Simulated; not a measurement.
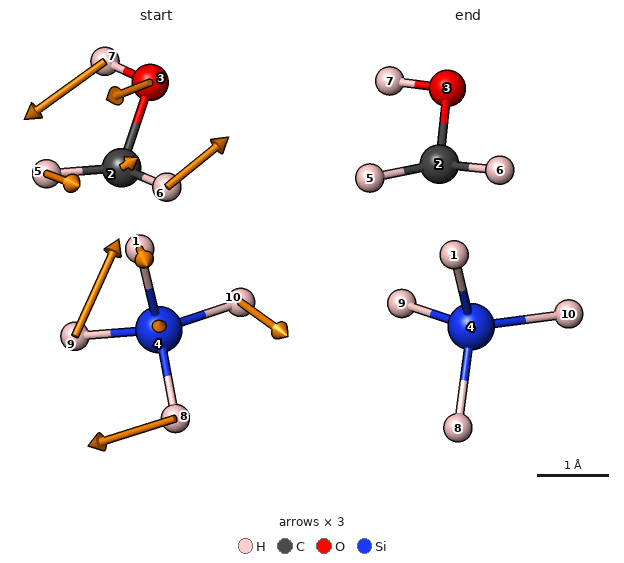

The structure of CH7OSi (multiplicity 2) before (left) and after (right) a constrained relaxation, at one scale. The orange arrows give the displacements, 3 times their true length.

The picture is a ball-and-stick view, seen from a free direction.

The reaction that was planned forms H1–Si4 and breaks H1–C2 (atoms numbered from 1 in input order).

All numbers below come from an electronic-structure code, UKS PBE0-D4/def2-SVP.

Input file:
```yaml
crystal:
  periodic: [false, false, false]
  atoms:
    - {symbol: H, position_ang: [-0.077000, -0.012900, 0.259400]}
    - {symbol: C, position_ang: [0.028600, 1.383900, -0.491100]}
    - {symbol: O, position_ang: [0.880900, 1.256100, -1.570800]}
    - {symbol: Si, position_ang: [-0.159600, -1.457800, 0.988800]}
    - {symbol: H, position_ang: [-1.003900, 1.613200, -0.735100]}
    - {symbol: H, position_ang: [0.467800, 2.033600, 0.252300]}
    - {symbol: H, position_ang: [0.438700, 0.774400, -2.278200]}
    - {symbol: H, position_ang: [-0.446500, -1.227800, 2.399400]}
    - {symbol: H, position_ang: [-1.240400, -2.214000, 0.361900]}
    - {symbol: H, position_ang: [1.111400, -2.148800, 0.813400]}
basis:
  gaussian: {orbitals: def2-SVP}
magnetization: {spin_polarized: true, initial_magnetization: 1}
hamiltonian: {xc: pbe0, dispersion: d4}
relax: {f_tol: 0.04, max_steps: 150, escape_saddle: false, constraints: [{distance: [0, 3]}, {distance: [0, 1]}]}
```

Run as
```bash
dft run in.yaml --threads 4 --pin off --events-out ev --progress --plain --max-ram 9574MiB
```

### Describe what moved and what it gained.

The energy falls by 2.08 kcal/mol in 15 geometry steps. The largest force component left free by the constraints goes from 1.2 to 0.018 eV/Å. The forces were under the threshold at step 3 (counted from 0), but the run went on from there. The largest move after the best rigid fit is that of H9, 0.54 Å. By element the largest moves are H 0.54 Å, O 0.34 Å, C 0.10 Å, Si 0.08 Å. Near-neighbour distances that change, for instance: Si4–H10 1.457 → 1.496 Å, C2–O3 1.381 → 1.359 Å, C2–H5 1.085 → 1.101 Å, C2–H6 1.081 → 1.096 Å. Among the angles between lasting bonds that change: H1–Si4–H8 107.8° → 112.5°, H8–Si4–H10 111.3° → 109.0°, H8–Si4–H9 110.6° → 108.4°. Cost: 21 s on 4 threads of Arm Neoverse V2 (shared host).
